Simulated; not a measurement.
# SSiSn (SMILES [S-][Si]#[Sn]) (charge −1, doublet): what the fields show

Input file:

```
crystal:
  periodic: [false, false, false]
  atoms:
    - {symbol: S, position_ang: [0.000000, 0.000000, -2.172796]}
    - {symbol: Si, position_ang: [0.000000, 0.000000, -0.135954]}
    - {symbol: Sn, position_ang: [0.000000, 0.000000, 2.308750]}
basis:
  gaussian:
    orbitals: def2-TZVPD
total_charge: -1
magnetization:
  spin_polarized: true
  initial_magnetization: 1
hamiltonian:
  xc: {name: PBE0}
output:
  forces: true
  orbitals: {seedname: orbitals}
```

Command:

```sh
dft run input.yaml --threads 1 --pin off --max-ram 2610MiB --events-out events.jsonl --progress --plain --runs-dir runs
```

Geometry: PBE-D3(BJ)/def2-SVPD; core potentials replace the inner electrons of Sn.

These are results of isolated molecule in a Gaussian basis; Kohn-Sham density functional theory, functional PBE0, not measurements.

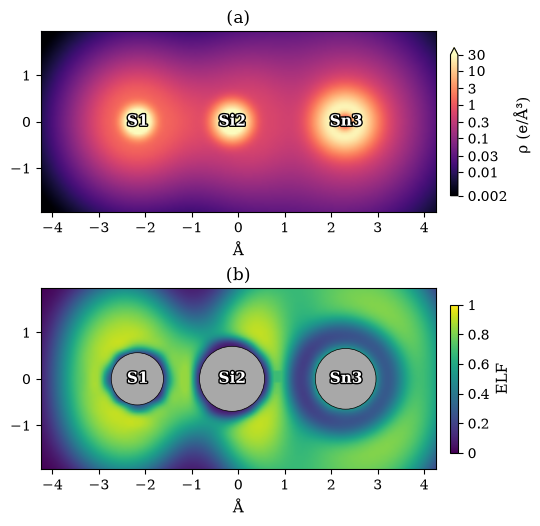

Figure 1. (a) electron density; (b) electron localisation function on a plane that holds the molecular axis. Grey discs cover the atomic cores in the ELF map.

### What do the fields say about this system?

The section cuts through S, Si and Sn sites.
Si–S (2.04 Å): ρ is about 0.91 e/Å³ halfway; the ELF peaks at about 0.85 between the atoms (a covalent bond).
Si–Sn (2.44 Å): the density is about 0.45 e/Å³ at the midpoint; the ELF peaks at about 0.70 in the valence shell of Si, 0.9 Å from its nucleus, and drops to about 0.20 between the two atoms.
The ELF also peaks beside S1, away from the bonds: non-bonding electrons, paired or unpaired.

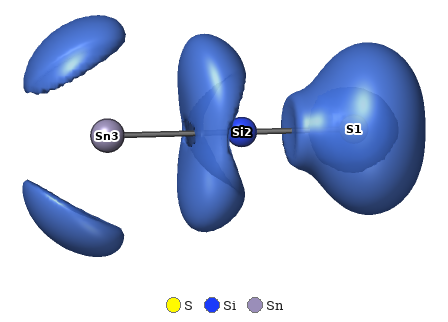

Figure 2. Isosurface of the electron localisation function at 0.75 (blue), seen from one side. Core shells and regions of very low density are left out.

### Identify the bonds, lone pairs and shells in this picture.

At this value the surface marks out one lobe of the valence shell of Si pointing towards Sn (polar bonds), one region on S in which the atom's valence shell and bonds are merged and two lobes on Sn, pointing away from the bonds (non-bonding electrons).

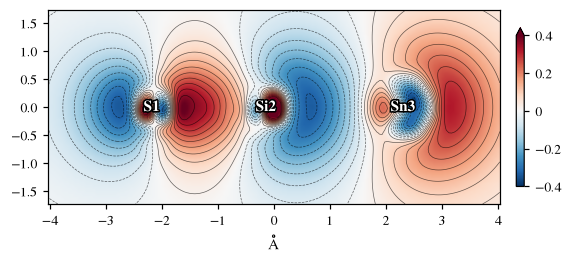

Figure 3. The HOMO−1 (β) on a plane that holds the molecular axis (values in Å⁻³ᐟ²; the overall sign is arbitrary).

### What is the character of this orbital?

It lies mainly on Sn3 (about 50 %), Si2 (about 25 %) and S1 (about 25 %); it is of σ type. Its energy is −2.99 eV.

The run behind this (3 atoms in its input) took 46 s of wall time on one thread of AMD EPYC (Zen 3). The host was shared with other jobs. The program was a development build.
